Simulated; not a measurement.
# GdN (rocksalt): how the settings move a single-point run

How sensitive is a single-point run of GdN (rocksalt) to its settings? A reference run comes first, then four runs with altered input.

Program: an electronic-structure code. Level of theory: reference: DFT PBE+U, scalar-relativistic, plane waves, PAW. These are calculated values, not measurements.

1 further run of the same task is left out (it didn't finish).

### 1 The starting structure

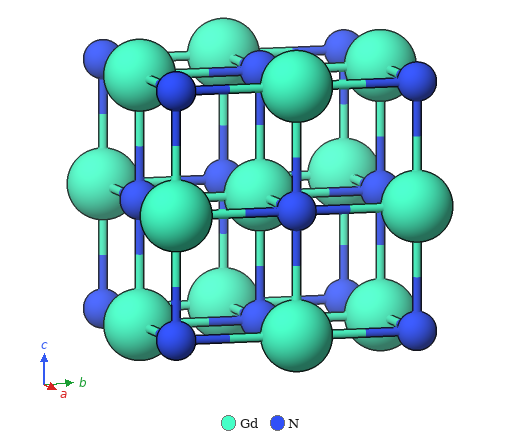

The starting structure, seen slightly off an axis (gadolinium teal, nitrogen blue). Atoms on the faces are drawn again on the opposite ones. The cell drawn here is the conventional one.

Structure file:

```xyz
2
Lattice="0.0000 2.5011 2.5011 2.5011 0.0000 2.5011 2.5011 2.5011 0.0000" Properties=species:S:1:pos:R:3 pbc="T T T"
Gd    2.5011    2.5011    2.5011
N     0.0000    0.0000    0.0000
```

### 2 Baseline

File input.yaml:

```yaml
crystal:
  lattice:
    - [0.0, 2.5011167849, 2.5011167849]
    - [2.5011167849, 0.0, 2.5011167849]
    - [2.5011167849, 2.5011167849, 0.0]
  atoms:
    - { symbol: Gd, position: [0.5, 0.5, 0.5], spin: 7.63 }
    - { symbol: "N", position: [0.0, 0.0, 0.0] }
basis:
  ecutwfc: 420
  ecutrho_ratio: 4
kpoints:
  mp_grid: { grid: [10, 10, 10] }
  band_path:
    path:
      - [[0.0, 0.0, 0.0], [0.5, 0.0, 0.5], [0.625, 0.25, 0.625]]
      - [[0.375, 0.375, 0.75], [0.0, 0.0, 0.0], [0.5, 0.5, 0.5], [0.5, 0.25, 0.75], [0.5, 0.0, 0.5]]
    npoints: 14
hamiltonian:
  xc: pbe
  hubbard: { sites: [{ species: Gd, l: f, u_eff: 6.0 }] }
scf:
  occupations: { method: gaussian, width: 0.05 }
  lower_state_search: "off"
  n_extra_bands: 16
output:
  forces: true
  stress: true
  eigenvalues: true
  populations: true
  hubbard: { sites: [{ species: Gd, l: f }] }
  dos: { projected: true, de: 0.02, nscf_kmesh: { grid: [15, 15, 15] } }
  bader: true
  write_density: true
  write_potential: true
  elf: true
  volumetric_format: npy
magnetization:
  spin_polarized: true
checkpoint:
  read: start.run
  write: ck
  compress: false
  write_wavefunctions: false
  write_every: 100000
```

On the command line:

```
$ dft run input.yaml --threads 2 --pin off --max-ram 2662MiB --backend cpu --events-out ev --progress --plain --runs-dir out
```

Excerpt of the output:

```text
[...]
Basis set: ecut = 420 eV, 609 PW (Γ), exchange–correlation on 48×48×48 points (8 copies of the dense FFT grid, shifted against one another)
[...]
Magnetic group: BNS 225.116 (UNI 1618), of the structure as read, at distance tolerance 3.2e-5 Å
k-points: 47 of 1000
[...]
SCF iter   1: F=—  HF=-9719.126215 eV  |F-HF|=—  |Δ(HF+E_count)|=         —  Δρ=3.95e-6 (↑3.95e-6 ↓1.99e-6)  dr2=6.31e-9  dr2_m=1.31e-9  M=7.000 μB ∫|m|=7.289 μB  β_m=0.30  ethr=5.05e-9  ⟨swp⟩=3.8  Hψ=20312  notcnv=0
preconditioner: auto → none  [insulator: Δε(μ)=0.260 eV  Ē_g=21.232 eV  σ=0.050 eV  W_gap=0.50  n_scr=14 (ndim 8)  ℏωp=30.4 eV  f_vac=0.000  D(μ)=0.14/eV (n_scr^D=0)  ε∞_Penn≈3.1]
SCF iter   2: F=-9719.126215 eV  HF=-9719.126215 eV  |F-HF|=9.09e-12  |Δ(HF+E_count)|=   1.64e-9  Δρ=1.59e-6 (↑1.59e-6 ↓1.52e-6)  dr2=4.86e-10  dr2_m=6.08e-10  M=7.000 μB ∫|m|=7.289 μB  ethr=2.74e-11  ⟨swp⟩=9.6  Hψ=12458  notcnv=0
[...]
SCF converged after 2 iterations
Magnetization: 7.0000 μB (15.0000 up, 8.0000 down)
[...]
Free energy (F): -9719.126215 eV
[...]
E sigma→0 (E₀):  -9719.126130 eV
[...]
Fermi energy:    14.266817 eV
[...]
  P = ⅓ Tr σ = -0.0189 GPa (-0.189 kbar)
[...]
```

Run time: 11 s. Hardware: 2 threads of Arm Neoverse V1, shared host; peak memory 0.41 GiB.

### 3 Changing settings: xc pbesol, dr2_threshold 1.0e-09, lower_state_search left out

File input.yaml:

```yaml
crystal:
  lattice:
    - [0.0, 2.5011167849, 2.5011167849]
    - [2.5011167849, 0.0, 2.5011167849]
    - [2.5011167849, 2.5011167849, 0.0]
  atoms:
    - { symbol: Gd, position: [0.5, 0.5, 0.5], spin: 7.0 }
    - { symbol: "N", position: [0.0, 0.0, 0.0] }
basis:
  ecutwfc: 420
  ecutrho_ratio: 4
kpoints:
  mp_grid: { grid: [10, 10, 10] }
hamiltonian:
  xc: pbesol
  hubbard: { sites: [{ species: Gd, l: f, u_eff: 6.0 }] }
scf:
  occupations: { method: gaussian, width: 0.05 }
  convergence: { dr2_threshold: 1.0e-09 }
output:
  forces: true
  stress: true
  write_density: true
  write_potential: true
  elf: true
  volumetric_format: npy
magnetization:
  spin_polarized: true
```

On the command line:

```
$ dft run input.yaml --threads 2 --pin off --max-ram 2662MiB --backend cpu --events-out ev --progress --plain --runs-dir out
```

What it wrote, cut to the lines that bear on the results:

```text
Warning: output.stress: scf.convergence.dr2_threshold = 1e-9 eV is looser than the 2e-10 eV advised for a printed stress (1e-10 eV for each atom of the cell: 2). What an SCF threshold leaves in a stress goes as its square root, and in the free energy as the threshold itself, and one [...]
Warning: RAYON_NUM_THREADS=2 ignored (pool sized by the plan → 2); use --threads N
Gd: projections on atomic orbitals take those of the free atom [Kr 4d10] 4f7 5s2 5p6 5d1 6s2, of charge +0.00 (hamiltonian.pseudopotentials.projection_atoms); the dataset's partial waves leave at most 2.5e-4 of an orbital's norm unspanned inside its sphere
N: projections on atomic orbitals take those of the free atom [He] 2s2 2p3, of charge +0.00 (hamiltonian.pseudopotentials.projection_atoms); the dataset's partial waves leave at most 9.3e-9 of an orbital's norm unspanned inside its sphere
[...]
Pseudopotentials: kind: paw
Pseudopotential: Gd, paw, valence charge 18, recommended cutoff 420 eV (normal), Gd.paw
Pseudopotential: N, paw, valence charge 5, recommended cutoff 420 eV (normal), N.paw
Functional definition: PBEsol
[...]
Crystal: 2 atoms, lattice volume = 31.292 Å³
Basis set: ecut = 420 eV, 609 PW (Γ), exchange–correlation on 48×48×48 points (8 copies of the dense FFT grid, shifted against one another)
Bands: 19, of which v1, the nominal top of the filled ones, is band 12 counted from 1 (11 counted from 0)
Symmetry: 48 space group operations
Space group: Fm-3m (ITA 225), of the structure as read, at distance tolerance 3.2e-5 Å
Magnetic group: BNS 225.116 (UNI 1618), of the structure as read, at distance tolerance 3.2e-5 Å
k-points: 47 of 1000
[...]
Starting moments: Σ|m| = 7 μB on 1 of 2 sites
[...]
SCF iter   1: F=—  HF=-9608.717475 eV  |F-HF|=—  |Δ(HF+E_count)|=         —  Δρ=5.43e-2 (↑2.94e-2 ↓5.43e-2)  dr2=5.60e-1  dr2_m=3.69e-1  M=7.000 μB ∫|m|=7.138 μB  β_m=0.30  ethr=2.44e-3  ⟨swp⟩=1.0  Hψ=9960  notcnv=0
[...]
SCF iter  13: F=-9609.612503 eV  HF=-9609.612503 eV  |F-HF|=0.00e0  |Δ(HF+E_count)|=  2.18e-10  Δρ=4.82e-8 (↑4.82e-8 ↓4.10e-8)  dr2=1.48e-12  dr2_m=2.07e-13  M=7.000 μB ∫|m|=7.287 μB  ethr=1.00e-12  ⟨swp⟩=7.4  Hψ=9608  notcnv=0
[...]
SCF converged after 13 iterations
Magnetization: 7.0000 μB (15.0000 up, 8.0000 down)
Absolute magnetization: 7.2872 μB (∫|ρ↑−ρ↓|, with the PAW one-centre terms)
Spin contamination: 0.0287 ħ² per cell (⟨S²⟩ above its minimum at these occupations)
Per-site moments (μB) at R_I (Å): [(6.9343926455395755, 1.0317106737712498), (-0.1419510085486859, 1.0317106737712498)]
Free energy (F): -9609.612503 eV
[...]
E sigma→0 (E₀):  -9609.612418 eV
Entropy (-TS):   -0.000169 eV (-0.085 meV/atom)
Fermi energy:    14.099208 eV
[...]
--- Forces (eV/Å), atoms counted from 1 ---
  atom   1  Gd     0.00000000    -0.00000000    -0.00000000
  atom   2  N     -0.00000000     0.00000000    -0.00000000
[...]
--- Stress (GPa, compression-positive) ---
       -5.312819       0.000000       0.000000
       -0.000000      -5.312819      -0.000000
       -0.000000       0.000000      -5.312819
  P = ⅓ Tr σ = -5.3128 GPa (-53.128 kbar)
--- Band table (eV; the first three rows and the last of 94) ---
  k-point 0 ↑: bands = ["-29.6437", "-6.6632", "-6.6632", "-6.6632", "1.2917", "7.6203", "7.6203", "7.6203", "7.6320", "7.8590", "7.8590", "7.8590", "14.3650", "14.3650", "14.3650", "16.5874", "16.5874", "16.5874", "17.3132"]
[...]
Occupation matrices written to <dir>
```

Run time: 4.5 s. Hardware: 2 threads of Arm Neoverse V1, shared host; peak memory 0.4 GiB.

After a change of functional the difference of the totals has no physical meaning; the pressure goes from 0.0 to -5.3 GPa. The search for lower states changed too.

### 4 Changing settings: xc lda, lower_state_search left out

File input.yaml:

```yaml
crystal:
  lattice:
    - [0.0, 2.5011167849, 2.5011167849]
    - [2.5011167849, 0.0, 2.5011167849]
    - [2.5011167849, 2.5011167849, 0.0]
  atoms:
    - { symbol: Gd, position: [0.5, 0.5, 0.5], spin: 7.0 }
    - { symbol: "N", position: [0.0, 0.0, 0.0] }
basis:
  ecutwfc: 420
  ecutrho_ratio: 4
kpoints:
  mp_grid: { grid: [10, 10, 10] }
hamiltonian:
  xc: lda
  hubbard: { sites: [{ species: Gd, l: f, u_eff: 6.0 }] }
scf:
  occupations: { method: gaussian, width: 0.05 }
output:
  forces: true
  stress: true
magnetization:
  spin_polarized: true
```

On the command line:

```
$ dft run input.yaml --threads 2 --pin off --max-ram 2662MiB --backend cpu --events-out ev --progress --plain --runs-dir out
```

What it wrote, cut to the lines that bear on the results:

```text
Warning: RAYON_NUM_THREADS=2 ignored (pool sized by the plan → 2); use --threads N
Gd: projections on atomic orbitals take those of the free atom [Kr 4d10] 4f7 5s2 5p6 5d1 6s2, of charge +0.00 (hamiltonian.pseudopotentials.projection_atoms); the dataset's partial waves leave at most 2.5e-4 of an orbital's norm unspanned inside its sphere
N: projections on atomic orbitals take those of the free atom [He] 2s2 2p3, of charge +0.00 (hamiltonian.pseudopotentials.projection_atoms); the dataset's partial waves leave at most 9.3e-9 of an orbital's norm unspanned inside its sphere
[...]
[... 3 set-up lines as earlier in the session ...]
Functional definition: SPW92
[...]
Crystal: 2 atoms, lattice volume = 31.292 Å³
Basis set: ecut = 420 eV, 609 PW (Γ)
[...]
SCF converged after 10 iterations
Magnetization: 7.0000 μB (15.0000 up, 8.0000 down)
Absolute magnetization: 7.2621 μB (∫|ρ↑−ρ↓|, with the PAW one-centre terms)
Spin contamination: 0.0259 ħ² per cell (⟨S²⟩ above its minimum at these occupations)
Per-site moments (μB) at R_I (Å): [(6.929194167911194, 1.0317106737712498), (-0.12917259960269767, 1.0317106737712498)]
Free energy (F): -9503.912148 eV
[...]
E sigma→0 (E₀):  -9503.912064 eV
Entropy (-TS):   -0.000169 eV (-0.085 meV/atom)
Fermi energy:    13.890909 eV
[...]
--- Forces (eV/Å), atoms counted from 1 ---
  atom   1  Gd     0.00000000     0.00000000     0.00000000
  atom   2  N     -0.00000000    -0.00000000    -0.00000000
[...]
--- Stress (GPa, compression-positive) ---
       -9.191134      -0.000000      -0.000000
       -0.000000      -9.191134       0.000000
       -0.000000       0.000000      -9.191134
  P = ⅓ Tr σ = -9.1911 GPa (-91.911 kbar)
Occupation matrices written to <dir>
```

It took 3.6 s on 2 threads of Arm Neoverse V1, shared host; peak memory 0.39 GiB.

A change of functional puts the total energy on another scale; the pressure goes from 0.0 to -9.2 GPa. The search for lower states changed too.

### 5 Changing settings: occupations.method cold, occupations.width 0.005, lower_state_search left out

File input.yaml:

```yaml
crystal:
  lattice:
    - [0.0, 2.5011167849, 2.5011167849]
    - [2.5011167849, 0.0, 2.5011167849]
    - [2.5011167849, 2.5011167849, 0.0]
  atoms:
    - { symbol: Gd, position: [0.5, 0.5, 0.5], spin: 7.0 }
    - { symbol: "N", position: [0.0, 0.0, 0.0] }
basis:
  ecutwfc: 420
  ecutrho_ratio: 4
kpoints:
  mp_grid: { grid: [10, 10, 10] }
hamiltonian:
  xc: pbe
  hubbard: { sites: [{ species: Gd, l: f, u_eff: 6.0 }] }
scf:
  occupations: { method: cold, width: 0.005 }
output:
  forces: true
  stress: true
magnetization:
  spin_polarized: true
```

On the command line:

```
$ dft run input.yaml --threads 2 --pin off --max-ram 2662MiB --backend cpu --events-out ev --progress --plain --runs-dir out
```

What it wrote, cut to the lines that bear on the results:

```text
Warning: RAYON_NUM_THREADS=2 ignored (pool sized by the plan → 2); use --threads N
Gd: projections on atomic orbitals take those of the free atom [Kr 4d10] 4f7 5s2 5p6 5d1 6s2, of charge +0.00 (hamiltonian.pseudopotentials.projection_atoms); the dataset's partial waves leave at most 2.5e-4 of an orbital's norm unspanned inside its sphere
N: projections on atomic orbitals take those of the free atom [He] 2s2 2p3, of charge +0.00 (hamiltonian.pseudopotentials.projection_atoms); the dataset's partial waves leave at most 9.3e-9 of an orbital's norm unspanned inside its sphere
[...]
[... 3 set-up lines as earlier in the session ...]
Functional definition: PBE
[...]
Crystal: 2 atoms, lattice volume = 31.292 Å³
[...]
Absolute magnetization: 7.2886 μB (∫|ρ↑−ρ↓|, with the PAW one-centre terms)
Spin contamination: 0.0290 ħ² per cell (⟨S²⟩ above its minimum at these occupations)
Per-site moments (μB) at R_I (Å): [(6.935924365650744, 1.0317106737712498), (-0.142751926007839, 1.0317106737712498)]
Free energy (F): -9719.126055 eV
[...]
E sigma→0 (E₀):  -9719.126052 eV
Entropy (-TS):   -0.000010 eV (-0.005 meV/atom)
Fermi energy:    14.267546 eV
Step filling:    the computed levels leave a gap of 0.0000 eV = 0.0 smearing widths at the electron count; against every level under it full and every level over it empty, smearing changes F+E_penalty+E_count by -9.85e-3 meV and its σ→0 estimate by -6.56e-3 meV
[...]
--- Forces (eV/Å), atoms counted from 1 ---
  atom   1  Gd     0.00000000    -0.00000000     0.00000000
  atom   2  N     -0.00000000     0.00000000     0.00000000
[...]
--- Stress (GPa, compression-positive) ---
       -0.018466       0.000000       0.000000
        0.000000      -0.018466      -0.000000
        0.000000      -0.000000      -0.018466
  P = ⅓ Tr σ = -0.0185 GPa (-0.185 kbar)
Occupation matrices written to <dir>
```

Run time: 5.8 s. Hardware: 2 threads of Arm Neoverse V1, shared host; peak memory 0.4 GiB.

Changing the smearing and search for lower states leaves the energy as it was (0.0 meV/atom).

### 6 The same system, input altered

File input.yaml:

```yaml
crystal:
  lattice:
    - [0.0, 2.5011167849, 2.5011167849]
    - [2.5011167849, 0.0, 2.5011167849]
    - [2.5011167849, 2.5011167849, 0.0]
  atoms:
    - { symbol: Gd, position: [0.5, 0.5, 0.5], spin: 7.0 }
    - { symbol: "N", position: [0.0, 0.0, 0.0] }
basis:
  ecutwfc: 420
  ecutrho_ratio: 4
  precision: f64
kpoints:
  mp_grid: { grid: [10, 10, 10] }
hamiltonian:
  xc: pbe
  hubbard: { sites: [{ species: Gd, l: f, u_eff: 6.0 }] }
  pseudopotentials: { kind: nc }
scf:
  occupations: { method: gaussian, width: 0.05 }
  eigensolver: { kind: davidson }
output:
  forces: true
  stress: true
magnetization:
  spin_polarized: true
```

On the command line:

```
$ dft run input.yaml --threads 2 --pin off --max-ram 2662MiB --backend cpu --events-out ev --progress --plain --runs-dir out
```

What it wrote:

```text
Error: no pseudopotential record for Gd at <dir> Nothing was run.
  By this build's list the table `kind: nc`, `accuracy: standard` of `hamiltonian.pseudopotentials` has no Gd in this build's library.
Fix: take Gd from another table that serves this run, or name a record of your own for Gd alone.
  `kind`, and `accuracy` or `source` (`level` with this project's own files alone, `core` of norm-conserving files with no table named), under `hamiltonian.pseudopotentials` apply to every element of the deck. For PBE this build's library has files of Gd, which may not all serve this run, under
    kind: nc       accuracy: lanthanide_3plus (`lanthanide_3plus` for 3+ ions alone)
    kind: paw      source: dft, or accuracy: standard or stringent (the limits of `source: dft`: that key's Limitations)
  To change Gd alone, name a record of the deck's `kind` under `hamiltonian.pseudopotentials.paw`, as `Gd: <path>` (`python -m dft.pseudopotential add <file.upf> <file.paw>` makes one from a UPF file).
  `python` is the interpreter of the environment that holds the engine's wheel, or a checkout's `.venv/bin/python`.
```

It took 0.04 s on 2 threads of Arm Neoverse V1, shared host; peak memory 0.065 GiB.

### 7 What went wrong

Nothing was computed: the input was turned down at the start. The line that matters: «no pseudopotential record for Gd at <dir> Nothing was run.»

### 8 Side by side

```csv
run,ending,energy change,pressure (GPa),gap (eV),abs. moment (μB),force (eV/Å),cycles,time
reference,converged,0,0.0,0.00,7.29,0.00,-,11 s
"1: xc pbesol, dr2_threshold 1.0e-09, lower_state_search left out",converged,not comparable,-5.3,0.00,7.29,0.00,13,4.5 s
"2: xc lda, lower_state_search left out",converged,not comparable,-9.2,0.00,7.26,0.00,10,3.6 s
"3: occupations.method cold, occupations.width 0.005, lower_state_search left out",converged,0.0 meV/atom (σ→0),0.0,0.00,7.29,0.00,11,5.8 s
"4: basis.precision f64, pseudopotentials.kind nc, eigensolver.kind davidson, lower_state_search left out",refused,-,-,-,-,-,-,0.04 s
```

Times don't compare one to one where runs were asked for different outputs or read a saved state (see the inputs); cycles may leave out searches for a lower state.

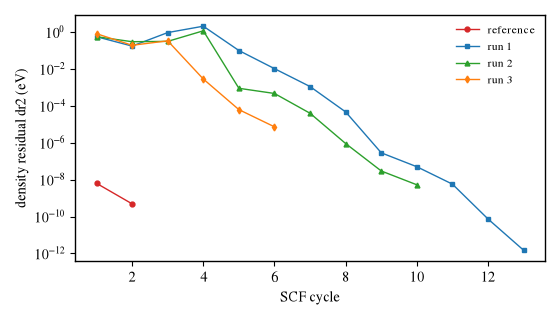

Residual by cycle in the longest SCF loop of each run; runs are numbered as in the table.

«occupations.method cold, occupations.width 0.005, lower_state_search left out» leaves the energy as it was. The pressure spans -9.2 to 0.0 GPa over the reference and the converged variants. 1 of the 4 altered inputs did not end normally.
